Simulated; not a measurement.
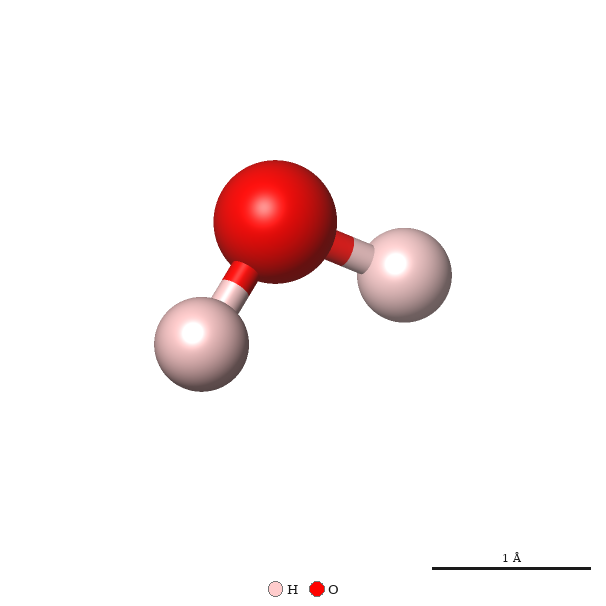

A ball-and-stick model of a molecule.

> Which formula does it have?

H2O, 3 atoms: 2 hydrogen and 1 oxygen.

> Which point group does it belong to?

C2v.

> How many bonds of each kind are drawn?

2 O–H. Sticks follow a distance rule.

More results for the same structure follow; atom numbers are the same in all pictures, views and colours differ. The geometry was computed by an optimisation with PBE0-D4/def2-TZVP.

## Geometry

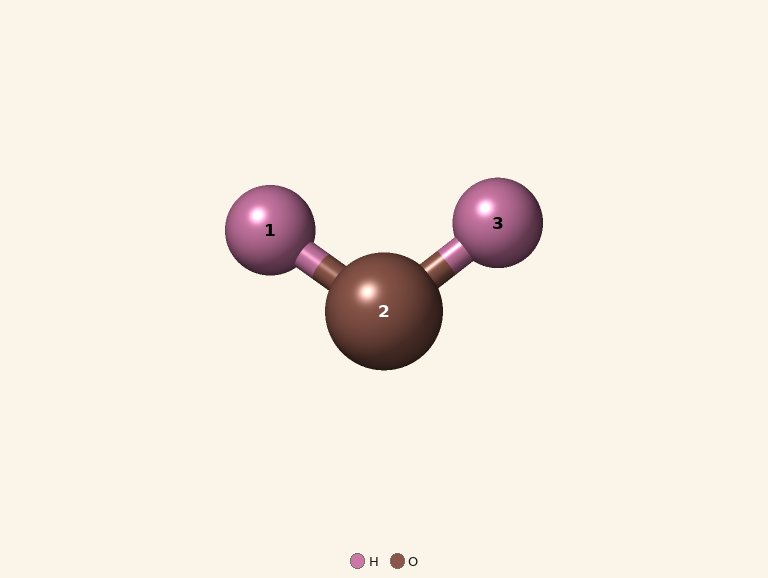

The atoms are numbered.

List the bonds and their lengths.

```
 bond  length (Å)
H1–O2       0.960
O2–H3       0.960
```

## Electronic properties

Properties computed with RKS PBE0-D4/def2-TZVPP.

> What is the HOMO energy (Kohn–Sham orbital)?

−8.90 eV.

> Give the HOMO–LUMO gap at this level.

9.75 eV.

## Charges

The questions are on Mulliken charges. Properties computed with RKS PBE0-D4/def2-TZVP.

List the Mulliken charges.

| atom | value (e) |
| --- | --- |
| H1 | 0.32 |
| O2 | −0.65 |
| H3 | 0.32 |

## Dipole moment

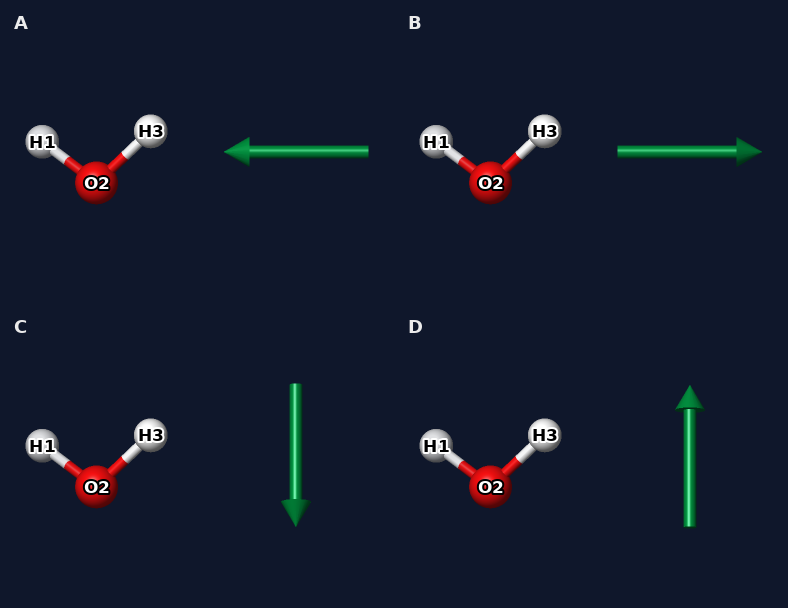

The same molecule four times, each with an arrow. Method: RKS PBE0-D4/def2-TZVP.

> Which arrow points along the dipole moment, from the negative to the positive end?

D. The dipole moment is 2.07 D; it points from the side of O2 to the side of H1, H3 (the outermost atoms at the two ends).

Mulliken values depend strongly on the basis set and can even reverse the polarity of a bond.

Wall time of the runs with 3 atoms in the input: PBE0-D4/def2-TZVPP, 0.25 s; PBE0-D4/def2-TZVP vibrational analysis, 0.55 s; PBE0-D4/def2-TZVP relaxation, 0.65 s. They ran on 4 threads of AMD EPYC 7R13. Launch command: `dft run in.yaml --threads 4 --pin off --events-out ev --progress --plain --max-ram 66560MiB --backend cpu`. Each time covers all that its run computed. The hosts were shared, so the times are rough. The program was a development build.
